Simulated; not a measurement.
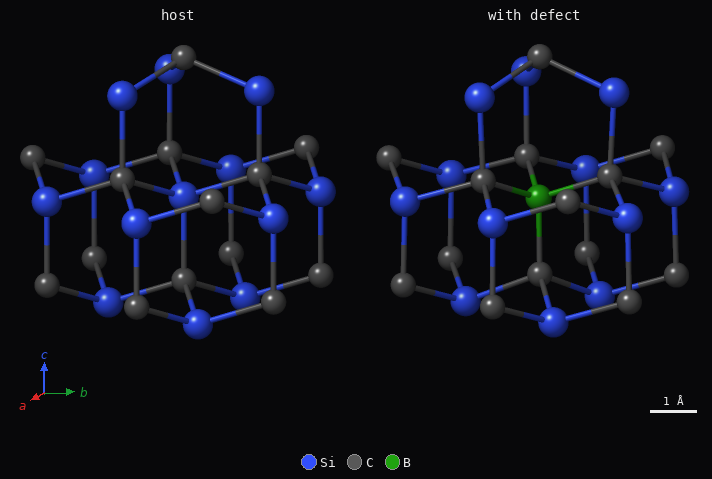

Left: perfect SiC. Right: the same region with one point defect, after relaxing the atoms in a supercell of 256 sites. A ball-and-stick model of the atoms within 3.8 Å of one point, seen slightly off an axis.

These are results of DFT, PBEsol, PAW, plane waves, not measurements. Set-up: plane-wave cutoff 420 eV; k-point mesh 1 × 1 × 1; mesh shifted by (0.25, 0.25, 0.25); collinear spin. Fermi-Dirac smearing of 0.01 eV. A uniform background neutralises the charged cell. The axes drawn are those of the host's conventional cell.

**What kind of defect was made?**

A silicon atom is replaced by boron.

The charge state of the cell is +1.

**How does the lattice respond?**

In the host the Si atom has 4 C at 1.89 Å; the B atom ends with 4 C at 1.72 to 1.79 Å. Of the host's atoms, a carbon atom moves furthest from its site, by 0.14 Å. The cell ends without a net magnetic moment.

Limits of the set-up: the cell is charged, on a uniform background, and energies carry no finite-size correction.

The PBEsol relaxation behind this (256 atoms in its input) took 16 s on one NVIDIA GB200 GPU, with 8 threads of Arm Neoverse V2. The machine was shared with other jobs. The program was a development build.
